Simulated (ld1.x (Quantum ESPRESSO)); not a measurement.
Ce: pseudopotential generation

System: cerium (Ce, Z = 58), core [Kr] 4d10 4f1, reference valence 5s2 5p6 5d1 6s1.5 6p0.5, valence charge 11.
Method: TM potential, PBE, fully relativistic, made with ld1.x (Quantum ESPRESSO) 7.5.

Outcome:

- outcome: ended with an error
- hardware: 1 CPU thread, shared host
- wall time: 0.7 s

What went wrong:

The generator stopped with the message “run_pseudo: Errors in PS-KS equation”. In words: the pseudo-atom solver did not find the valence states with the expected number of nodes, which is the usual sign of a ghost state. The open f shell is frozen into the core, so the potential fits one valence alone and carries no f magnetism.

Input:
```
 &input
   title='Ce', zed=58., rel=2, dft='PBE', iswitch=3,
   config='[Xe] 4f1 5d1 5f-2 6s1.5 6p0.5', rel_dist='average',
   nld=7, rlderiv=3.80, eminld=-5.0, emaxld=5.0, deld=0.02
 /
 &inputp
   pseudotype=2, tm=.true., lloc=-1, rcloc=1.20,
   nlcc=.true., new_core_ps=.true., rcore=0.85,
   file_pseudopw='Ce.UPF', file_wfcaegen='ae.wfc', file_wfcncgen='nc.wfc', file_beta='beta', file_chi='chi'
 /
4
5S  1  0   2.00   0.00  1.55  1.55  0.0
5P  2  1   6.00   0.00  2.45  2.45  0.0
5D  3  2   1.00   0.00  3.50  3.50  0.0
5F  4  3  -2.00   0.50  2.90  2.90  0.0
 &test
   configts(1)='5s2 5p6 5d1 6s1.5 6p0.5'
 /
```

Run as:
```bash
ld1.x < Ce.in > Ce.out
```

Output:
```
     Program LD1 v.7.5
     --------------------------- All-electron run ----------------------------

     Ce
     dirac relativistic calculation

     atomic number is 58.00
     dft =PBE   lsd =0 sic =0 latt =0  beta=0.20 tr2=1.0E-14
     Exchange-correlation= PBE
                           (   1   4   3   4   0   0   0)
     mesh =1255 r(mesh) = 100.94310 a.u. xmin = -7.00 dx = 0.01250
     1 Ry =  13.60569312 eV, c = 137.03599908

     n l j   nl                  e(Ry)          e(Ha)          e(eV)
     Spin orbit split results
     1 0 0.5 1S 1( 2.00)     -2957.3352     -1478.6676    -40236.5950
     2 0 0.5 2S 1( 2.00)      -473.3459      -236.6730     -6440.1997
     2 1 0.5 2P 1( 2.00)      -446.8837      -223.4419     -6080.1626
     2 1 1.5 2P 1( 4.00)      -414.0589      -207.0295     -5633.5587
     3 0 0.5 3S 1( 2.00)      -101.9619       -50.9809     -1387.2620
     3 1 0.5 3P 1( 2.00)       -90.7621       -45.3811     -1234.8814
     3 1 1.5 3P 1( 4.00)       -84.3114       -42.1557     -1147.1149
     4 0 0.5 4S 1( 2.00)       -20.6662       -10.3331      -281.1778
     4 1 0.5 4P 1( 2.00)       -16.5071        -8.2536      -224.5909
     4 1 1.5 4P 1( 4.00)       -15.1218        -7.5609      -205.7426
     3 2 1.5 3D 1( 4.00)       -64.7419       -32.3710      -880.8587
     3 2 2.5 3D 1( 6.00)       -63.3568       -31.6784      -862.0135
     5 0 0.5 5S 1( 2.00)        -3.0219        -1.5109       -41.1146
     5 1 0.5 5P 1( 2.00)        -1.8888        -0.9444       -25.6985
     5 1 1.5 5P 1( 4.00)        -1.6868        -0.8434       -22.9504
     4 2 1.5 4D 1( 4.00)        -8.2966        -4.1483      -112.8814
     4 2 2.5 4D 1( 6.00)        -8.0539        -4.0270      -109.5791
     4 3 2.5 4F 1( 0.43)        -0.4512        -0.2256        -6.1391
     4 3 3.5 4F 1( 0.57)        -0.4268        -0.2134        -5.8069
     5 2 1.5 5D 1( 0.40)        -0.2676        -0.1338        -3.6411
     5 2 2.5 5D 1( 0.60)        -0.2523        -0.1262        -3.4327
     6 0 0.5 6S 1( 1.50)        -0.2990        -0.1495        -4.0675
     6 1 0.5 6P 1( 0.17)        -0.1286        -0.0643        -1.7501
     6 1 1.5 6P 1( 0.33)        -0.1148        -0.0574        -1.5625
     Averaged results
     1 0     1S 1( 2.00)     -2957.3352     -1478.6676    -40236.5950
     2 0     2S 1( 2.00)      -473.3459      -236.6730     -6440.1997
     2 1     2P 1( 6.00)      -425.0005      -212.5003     -5782.4267
     3 0     3S 1( 2.00)      -101.9619       -50.9809     -1387.2620
     3 1     3P 1( 6.00)       -86.4616       -43.2308     -1176.3704
     4 0     4S 1( 2.00)       -20.6662       -10.3331      -281.1778
     4 1     4P 1( 6.00)       -15.5836        -7.7918      -212.0254
     3 2     3D 1(10.00)       -63.9109       -31.9554      -869.5516
     5 0     5S 1( 2.00)        -3.0219        -1.5109       -41.1146
     5 1     5P 1( 6.00)        -1.7542        -0.8771       -23.8665
     4 2     4D 1(10.00)        -8.1510        -4.0755      -110.9001
     4 3     4F 1( 1.00)        -0.4373        -0.2186        -5.9493
     5 2     5D 1( 1.00)        -0.2584        -0.1292        -3.5161
     6 0     6S 1( 1.50)        -0.2990        -0.1495        -4.0675
     6 1     6P 1( 0.50)        -0.1194        -0.0597        -1.6250

     final scf error:  4.4E-15 reached in  26 iterations

     Etot =  -17730.286165 Ry,   -8865.143082 Ha, -241232.832540 eV

     Ekin =   19023.720746 Ry,    9511.860373 Ha,  258830.906522 eV
     Encl =  -43185.501838 Ry,  -21592.750919 Ha, -587568.685371 eV
     Eh   =    6851.559076 Ry,    3425.779538 Ha,   93220.210208 eV
     Exc  =    -420.064149 Ry,    -210.032074 Ha,   -5715.263899 eV

     normalization and overlap integrals

     s(1S/1S) =  1.000000  <r> =   0.0246  <r2> =    0.0008  r(max) =   0.0158
     s(2S/2S) =  1.000000  <r> =   0.1047  <r2> =    0.0130  r(max) =   0.0887
     s(2P/2P) =  1.000000  <r> =   0.0879  <r2> =    0.0095  r(max) =   0.0682
     s(2P/2P) =  1.000000  <r> =   0.0942  <r2> =    0.0108  r(max) =   0.0735
     s(3S/3S) =  1.000000  <r> =   0.2783  <r2> =    0.0886  r(max) =   0.2534
     s(3P/3P) =  1.000000  <r> =   0.2681  <r2> =    0.0835  r(max) =   0.2410
     s(3P/3P) =  1.000000  <r> =   0.2802  <r2> =    0.0911  r(max) =   0.2534
     s(4S/4S) =  1.000000  <r> =   0.6373  <r2> =    0.4583  r(max) =   0.5928
     s(4P/4P) =  1.000000  <r> =   0.6561  <r2> =    0.4896  r(max) =   0.6002
     s(4P/4P) =  1.000000  <r> =   0.6833  <r2> =    0.5308  r(max) =   0.6232
     s(3D/3D) =  1.000000  <r> =   0.2513  <r2> =    0.0746  r(max) =   0.2049
     s(3D/3D) =  1.000000  <r> =   0.2552  <r2> =    0.0767  r(max) =   0.2074
     s(5S/5S) =  1.000000  <r> =   1.5180  <r2> =    2.5879  r(max) =   1.3697
     s(5P/5P) =  1.000000  <r> =   1.7028  <r2> =    3.2838  r(max) =   1.4949
     s(5P/5P) =  1.000000  <r> =   1.7843  <r2> =    3.6083  r(max) =   1.5715
     s(4D/4D) =  1.000000  <r> =   0.7387  <r2> =    0.6330  r(max) =   0.6470
     s(4D/4D) =  1.000000  <r> =   0.7484  <r2> =    0.6495  r(max) =   0.6551
     s(4F/4F) =  1.000000  <r> =   1.0964  <r2> =    1.5954  r(max) =   0.7061
     s(4F/4F) =  1.000000  <r> =   1.1088  <r2> =    1.6360  r(max) =   0.7061
     s(5D/5D) =  1.000000  <r> =   2.8638  <r2> =    9.8819  r(max) =   2.1214
     s(5D/5D) =  1.000000  <r> =   2.9317  <r2> =   10.3716  r(max) =   2.1751
     s(6S/6S) =  1.000000  <r> =   4.3118  <r2> =   21.0354  r(max) =   3.7231
     s(6P/6P) =  1.000000  <r> =   5.6330  <r2> =   36.3282  r(max) =   4.7212
     s(6P/6P) =  1.000000  <r> =   5.9180  <r2> =   40.1001  r(max) =   4.9016

     ------------------------ End of All-electron run ------------------------

     --------------------- Generating NC pseudopotential ---------------------

      Generating local potential from pseudized AE potential:
      Matching radius rcloc =   1.2000

      Local pseudo, rcloc= 1.209 Estimated cut-off energy=    16.78 Ry

      Computing core charge for nlcc:

       r > 0.85 : true rho core
      Core charge pseudized with two Bessel functions
      Integrated core pseudo-charge :  30.03

     Fully relativistic calculation: |psi|^2

     Wfc 5S LC norm =  0.99979014 SC norm =  0.00020986 missing  0.00000000

     Wfc 5P LC norm =  0.99983263 SC norm =  0.00016735 missing  0.00000001

     Wfc 5P LC norm =  0.99984659 SC norm =  0.00015336 missing  0.00000005

     Wfc 5D LC norm =  0.99993691 SC norm =  0.00006308 missing  0.00000002

     Wfc 5D LC norm =  0.99993965 SC norm =  0.00005872 missing  0.00000164

      Wfc   5S  rcut= 1.552  Using Troullier-Martins method

      Wfc   5P  rcut= 2.434  Using Troullier-Martins method

      Wfc   5P  rcut= 2.434  Using Troullier-Martins method

      Wfc   5D  rcut= 3.542  Using Troullier-Martins method

      Wfc   5D  rcut= 3.542  Using Troullier-Martins method

      Wfc   5F  rcut= 2.900  Using Troullier-Martins method

      Wfc   5F  rcut= 2.900  Using Troullier-Martins method

       Warning: n=2, l=0 expected 1 nodes, found 2
       Setting wfc to zero for this iteration
       (This warning will only be printed once per wavefunction)

       Warning: n=3, l=1 expected 1 nodes, found 2
       Setting wfc to zero for this iteration
       (This warning will only be printed once per wavefunction)

     ------------------- End of pseudopotential generation -------------------

     --------------------------- All-electron run ----------------------------

     Ce
     dirac relativistic calculation

     atomic number is 58.00
     dft =PBE   lsd =0 sic =0 latt =0  beta=0.20 tr2=1.0E-14
     Exchange-correlation= PBE
                           (   1   4   3   4   0   0   0)
     mesh =1255 r(mesh) = 100.94310 a.u. xmin = -7.00 dx = 0.01250
     1 Ry =  13.60569312 eV, c = 137.03599908

     n l j   nl                  e(Ry)          e(Ha)          e(eV)
     Spin orbit split results
     1 0 0.5 1S 1( 2.00)     -2957.3352     -1478.6676    -40236.5950
     2 0 0.5 2S 1( 2.00)      -473.3459      -236.6730     -6440.1997
     2 1 0.5 2P 1( 2.00)      -446.8837      -223.4419     -6080.1626
     2 1 1.5 2P 1( 4.00)      -414.0589      -207.0295     -5633.5587
     3 0 0.5 3S 1( 2.00)      -101.9619       -50.9809     -1387.2620
     3 1 0.5 3P 1( 2.00)       -90.7621       -45.3811     -1234.8814
     3 1 1.5 3P 1( 4.00)       -84.3114       -42.1557     -1147.1149
     4 0 0.5 4S 1( 2.00)       -20.6662       -10.3331      -281.1778
     4 1 0.5 4P 1( 2.00)       -16.5071        -8.2536      -224.5909
     4 1 1.5 4P 1( 4.00)       -15.1218        -7.5609      -205.7426
     3 2 1.5 3D 1( 4.00)       -64.7419       -32.3710      -880.8587
     3 2 2.5 3D 1( 6.00)       -63.3568       -31.6784      -862.0135
     5 0 0.5 5S 1( 2.00)        -3.0219        -1.5109       -41.1146
     5 1 0.5 5P 1( 2.00)        -1.8888        -0.9444       -25.6985
     5 1 1.5 5P 1( 4.00)        -1.6868        -0.8434       -22.9504
     4 2 1.5 4D 1( 4.00)        -8.2966        -4.1483      -112.8814
     4 2 2.5 4D 1( 6.00)        -8.0539        -4.0270      -109.5791
     4 3 2.5 4F 1( 0.43)        -0.4512        -0.2256        -6.1391
     4 3 3.5 4F 1( 0.57)        -0.4268        -0.2134        -5.8069
     5 2 1.5 5D 1( 0.40)        -0.2676        -0.1338        -3.6411
     5 2 2.5 5D 1( 0.60)        -0.2523        -0.1262        -3.4327
     6 0 0.5 6S 1( 1.50)        -0.2990        -0.1495        -4.0675
     6 1 0.5 6P 1( 0.17)        -0.1286        -0.0643        -1.7501
     6 1 1.5 6P 1( 0.33)        -0.1148        -0.0574        -1.5625
     Averaged results
     1 0     1S 1( 2.00)     -2957.3352     -1478.6676    -40236.5950
     2 0     2S 1( 2.00)      -473.3459      -236.6730     -6440.1997
     2 1     2P 1( 6.00)      -425.0005      -212.5003     -5782.4267
     3 0     3S 1( 2.00)      -101.9619       -50.9809     -1387.2620
     3 1     3P 1( 6.00)       -86.4616       -43.2308     -1176.3704
     4 0     4S 1( 2.00)       -20.6662       -10.3331      -281.1778
     4 1     4P 1( 6.00)       -15.5836        -7.7918      -212.0254
     3 2     3D 1(10.00)       -63.9109       -31.9554      -869.5516
     5 0     5S 1( 2.00)        -3.0219        -1.5109       -41.1146
     5 1     5P 1( 6.00)        -1.7542        -0.8771       -23.8665
     4 2     4D 1(10.00)        -8.1510        -4.0755      -110.9001
     4 3     4F 1( 1.00)        -0.4373        -0.2186        -5.9493
     5 2     5D 1( 1.00)        -0.2584        -0.1292        -3.5161
     6 0     6S 1( 1.50)        -0.2990        -0.1495        -4.0675
     6 1     6P 1( 0.50)        -0.1194        -0.0597        -1.6250

     final scf error:  4.4E-15 reached in  26 iterations

     Etot =  -17730.286165 Ry,   -8865.143082 Ha, -241232.832540 eV

     Ekin =   19023.720746 Ry,    9511.860373 Ha,  258830.906522 eV
     Encl =  -43185.501838 Ry,  -21592.750919 Ha, -587568.685371 eV
     Eh   =    6851.559076 Ry,    3425.779538 Ha,   93220.210208 eV
     Exc  =    -420.064149 Ry,    -210.032074 Ha,   -5715.263899 eV

     normalization and overlap integrals

     s(1S/1S) =  1.000000  <r> =   0.0246  <r2> =    0.0008  r(max) =   0.0158
     s(2S/2S) =  1.000000  <r> =   0.1047  <r2> =    0.0130  r(max) =   0.0887
     s(2P/2P) =  1.000000  <r> =   0.0879  <r2> =    0.0095  r(max) =   0.0682
     s(2P/2P) =  1.000000  <r> =   0.0942  <r2> =    0.0108  r(max) =   0.0735
     s(3S/3S) =  1.000000  <r> =   0.2783  <r2> =    0.0886  r(max) =   0.2534
     s(3P/3P) =  1.000000  <r> =   0.2681  <r2> =    0.0835  r(max) =   0.2410
     s(3P/3P) =  1.000000  <r> =   0.2802  <r2> =    0.0911  r(max) =   0.2534
     s(4S/4S) =  1.000000  <r> =   0.6373  <r2> =    0.4583  r(max) =   0.5928
     s(4P/4P) =  1.000000  <r> =   0.6561  <r2> =    0.4896  r(max) =   0.6002
     s(4P/4P) =  1.000000  <r> =   0.6833  <r2> =    0.5308  r(max) =   0.6232
     s(3D/3D) =  1.000000  <r> =   0.2513  <r2> =    0.0746  r(max) =   0.2049
     s(3D/3D) =  1.000000  <r> =   0.2552  <r2> =    0.0767  r(max) =   0.2074
     s(5S/5S) =  1.000000  <r> =   1.5180  <r2> =    2.5879  r(max) =   1.3697
     s(5P/5P) =  1.000000  <r> =   1.7028  <r2> =    3.2838  r(max) =   1.4949
     s(5P/5P) =  1.000000  <r> =   1.7843  <r2> =    3.6083  r(max) =   1.5715
     s(4D/4D) =  1.000000  <r> =   0.7387  <r2> =    0.6330  r(max) =   0.6470
     s(4D/4D) =  1.000000  <r> =   0.7484  <r2> =    0.6495  r(max) =   0.6551
     s(4F/4F) =  1.000000  <r> =   1.0964  <r2> =    1.5954  r(max) =   0.7061
     s(4F/4F) =  1.000000  <r> =   1.1088  <r2> =    1.6360  r(max) =   0.7061
     s(5D/5D) =  1.000000  <r> =   2.8638  <r2> =    9.8819  r(max) =   2.1214
     s(5D/5D) =  1.000000  <r> =   2.9317  <r2> =   10.3716  r(max) =   2.1751
     s(6S/6S) =  1.000000  <r> =   4.3118  <r2> =   21.0354  r(max) =   3.7231
     s(6P/6P) =  1.000000  <r> =   5.6330  <r2> =   36.3282  r(max) =   4.7212
     s(6P/6P) =  1.000000  <r> =   5.9180  <r2> =   40.1001  r(max) =   4.9016

     ------------------------ End of All-electron run ------------------------

     Computing logarithmic derivative in   3.79364

       Warning: n=2, l=1 expected 0 nodes, found 1
       Setting wfc to zero for this iteration
       (This warning will only be printed once per wavefunction)

       Warning: n=3, l=2 expected 0 nodes, found 1
       Setting wfc to zero for this iteration
       (This warning will only be printed once per wavefunction)

       Warning: n=1, l=0 expected 0 nodes, found 2
       Setting wfc to zero for this iteration
       (This warning will only be printed once per wavefunction)

 %%%%%%%%%%%%%%%%%%%%%%%%%%%%%%%%%%%%%%%%%%%%%%%%%%%%%%%%%%%%%%%%%%%%%%%%%%%%%%
     Error in routine run_pseudo (1):
     Errors in PS-KS equation
 %%%%%%%%%%%%%%%%%%%%%%%%%%%%%%%%%%%%%%%%%%%%%%%%%%%%%%%%%%%%%%%%%%%%%%%%%%%%%%

     stopping ...
```

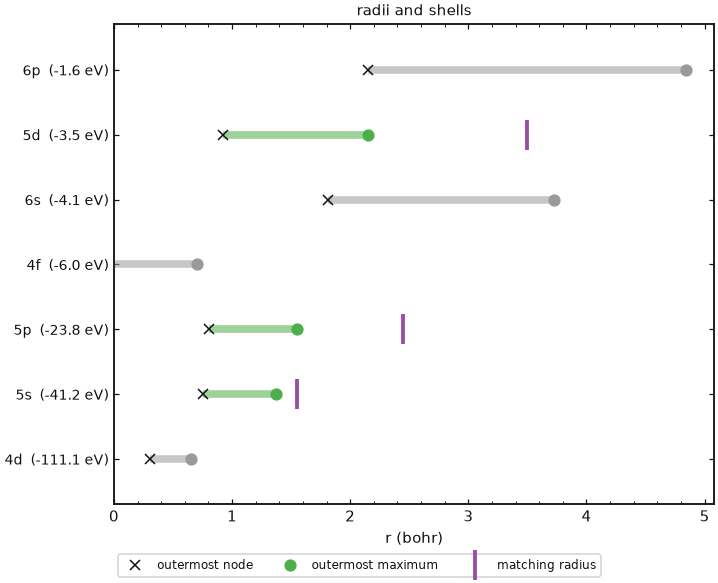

**Figure 1.** Outer shells of the all-electron reference atom: each bar runs from the outermost node (or the nucleus) to the outermost maximum of u(r); the tick is the radius chosen for the pseudo-wave. Shells without a tick have no pseudo-wave of their own. Levels, nodes and maxima are from ld1.x, scalar-relativistic.

- Radii against the shells: 5s: 1.55 bohr, outside the maximum; 5p: 2.45 bohr, outside the maximum; 5d: 3.50 bohr, outside the maximum.
